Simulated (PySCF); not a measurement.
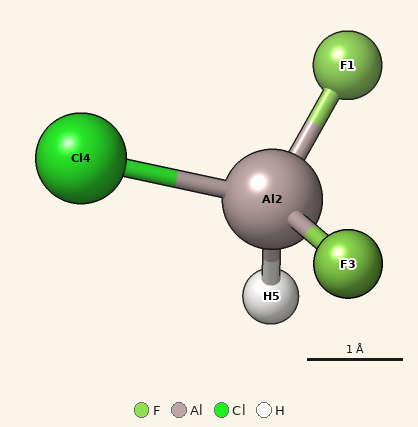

**Figure 1.** The structure as given in the input (ball-and-stick view, seen at a tilt; atoms are numbered from 1 in the order of the input). Sticks mark near contacts. Bond lengths as drawn: Al–Cl 2.12 Å, Al–F 1.69 Å and Al–H 1.55 Å.

AlHClF$_{2}$ (charge −1): geometry relaxation

- system: AlHClF$_{2}$, charge −1, SMILES [F][AlH-]([F])[Cl]
- method: PBE0-D3(BJ)/ma-def2-SVP geometry optimisation, gas phase (PySCF 2.14.0)

## The input
```
{"job": {"xc": "PBE0", "basis": "ma-def2-SVP", "d3": "d3bj", "grid": 1, "kind": "geom"}, "charge": -1, "multiplicity": 1}
F     -0.905023    -1.357507     0.054333
Al     0.046415    -0.110445    -0.586979
F     -0.850474     1.324084    -0.685760
Cl     1.764894     0.188424     0.615680
H      0.531161    -0.511573    -1.999727
```

The first line tells a small driver script what to run in PySCF; the rest is the geometry in Å.

Run on 1 CPU thread, shared host.

Launched with:
```bash
OMP_NUM_THREADS=1 python <driver script> task.json out
```

## Log
```
step   0  E = -902.40796857  max force = 0.018921
step   1  E = -902.41234625  max force = 0.003323
step   2  E = -902.41253646  max force = 0.001002
step   3  E = -902.41254897  max force = 0.000530
step   4  E = -902.41255334  max force = 0.000813
step   5  E = -902.41256157  max force = 0.000463
step   6  E = -902.41256678  max force = 0.000163
optimisation converged
```

## Trajectory as extended XYZ (Å, eV, eV/Å), 7 frames, from step=0 to step=6
```
5
Properties=species:S:1:pos:R:3:forces:R:3 step=0 energy=-24555.77158
F    -0.9050   -1.3575    0.0543   -0.4084  -0.4078   0.4136
Al    0.0464   -0.1105   -0.5870   -0.4393  -0.1517  -0.5735
F    -0.8505    1.3241   -0.6858   -0.3776   0.5686   0.1555
Cl    1.7649    0.1884    0.6157    0.9729   0.2343   0.8574
H     0.5312   -0.5116   -1.9997    0.2524  -0.2433  -0.8531
5
Properties=species:S:1:pos:R:3:forces:R:3 step=1 energy=-24555.89070
F    -0.9129   -1.3574    0.1047    0.1113   0.1303  -0.0861
Al    0.0420   -0.1240   -0.6345    0.0145   0.0455   0.1534
F    -0.8657    1.3438   -0.6307    0.1064  -0.1709  -0.0346
Cl    1.8342    0.2157    0.6651   -0.1627  -0.0406  -0.1518
H     0.5243   -0.5422   -2.1160   -0.0694   0.0357   0.1190
5
Properties=species:S:1:pos:R:3:forces:R:3 step=2 energy=-24555.89588
F    -0.9032   -1.3442    0.1250    0.0086   0.0032   0.0059
Al    0.0429   -0.1226   -0.6275    0.0443  -0.0037   0.0303
F    -0.8596    1.3387   -0.6383    0.0069   0.0070  -0.0035
Cl    1.8395    0.2138    0.6376   -0.0410  -0.0063  -0.0515
H     0.4975   -0.5496   -2.1067   -0.0188  -0.0002   0.0189
5
Properties=species:S:1:pos:R:3:forces:R:3 step=3 energy=-24555.89622
F    -0.8948   -1.3326    0.1581   -0.0060  -0.0079   0.0167
Al    0.0421   -0.1233   -0.6238   -0.0129  -0.0056  -0.0106
F    -0.8516    1.3429   -0.6383   -0.0054   0.0197   0.0047
Cl    1.8553    0.2163    0.5989    0.0272   0.0066   0.0063
H     0.4635   -0.5677   -2.1047   -0.0030  -0.0128  -0.0171
5
Properties=species:S:1:pos:R:3:forces:R:3 step=4 energy=-24555.89634
F    -0.8857   -1.3142    0.2020   -0.0106  -0.0152   0.0137
Al    0.0397   -0.1242   -0.6214   -0.0239  -0.0057  -0.0233
F    -0.8409    1.3498   -0.6374   -0.0096   0.0243   0.0035
Cl    1.8810    0.2188    0.5523    0.0418   0.0087   0.0278
H     0.4197   -0.5948   -2.1052    0.0022  -0.0121  -0.0217
5
Properties=species:S:1:pos:R:3:forces:R:3 step=5 energy=-24555.89656
F    -0.8858   -1.3144    0.2028   -0.0042  -0.0049   0.0068
Al    0.0393   -0.1242   -0.6219   -0.0175  -0.0021  -0.0128
F    -0.8405    1.3510   -0.6371   -0.0022   0.0095   0.0023
Cl    1.8824    0.2192    0.5528    0.0238   0.0047   0.0147
H     0.4185   -0.5961   -2.1063    0.0001  -0.0072  -0.0110
5
Properties=species:S:1:pos:R:3:forces:R:3 step=6 energy=-24555.89670
F    -0.8856   -1.3154    0.2016   -0.0009   0.0017   0.0036
Al    0.0392   -0.1242   -0.6225   -0.0084   0.0000  -0.0023
F    -0.8405    1.3516   -0.6365    0.0022  -0.0002  -0.0001
Cl    1.8826    0.2203    0.5552    0.0072   0.0000   0.0003
H     0.4181   -0.5969   -2.1075   -0.0002  -0.0015  -0.0015
```

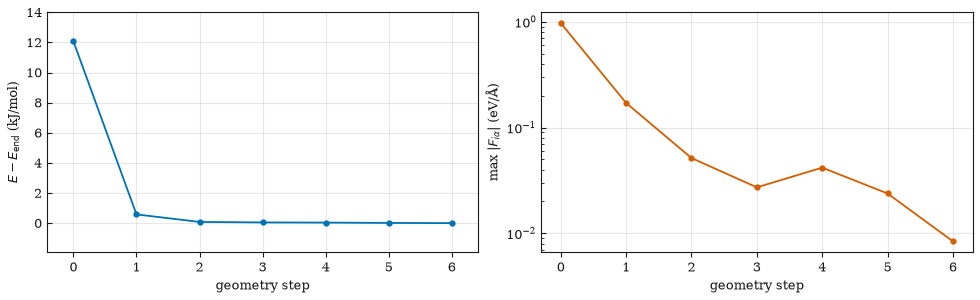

**Figure 2.** Progress of the relaxation, step by step (steps are counted from 0).

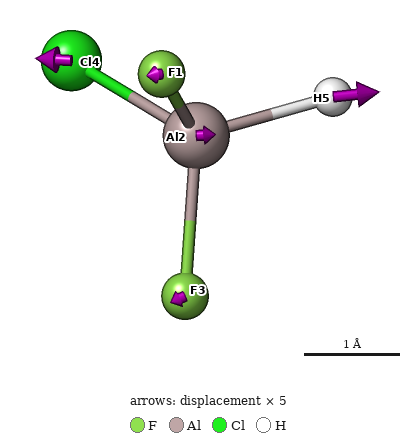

**Figure 3.** The starting structure with the displacements as pink arrows, magnified 5 times (ball-and-stick view, seen at a tilt). The two geometries are laid on each other by the best rigid fit. H5 moves most after the best rigid fit: 0.10 Å. By element the largest moves are H 0.10 Å, Cl 0.08 Å, Al 0.04 Å, F 0.04 Å. Among the contacts that change: Al2–Cl4 2.119 → 2.214 Å, Al2–H5 1.547 → 1.604 Å, Al2–F3 1.695 → 1.718 Å. Among the angles that change: F3–Al2–Cl4 110.1° → 107.3°, F1–Al2–Cl4 110.1° → 107.5°, Cl4–Al2–H5 107.5° → 110.0°. Over 6 geometry steps the energy falls by 12.1 kJ/mol. Largest force component: 0.97 eV/Å at the start, 0.0084 eV/Å at the end. (Atoms are counted from 1 in the order of the input.)

## Key numbers

```csv
quantity,value
outcome,converged
total energy,−902.412567 hartree
point group,Cs
wall time,11 s
peak memory,0.34 GiB
```

Hardware: one thread of Arm Neoverse V1. The machine was shared with other jobs.
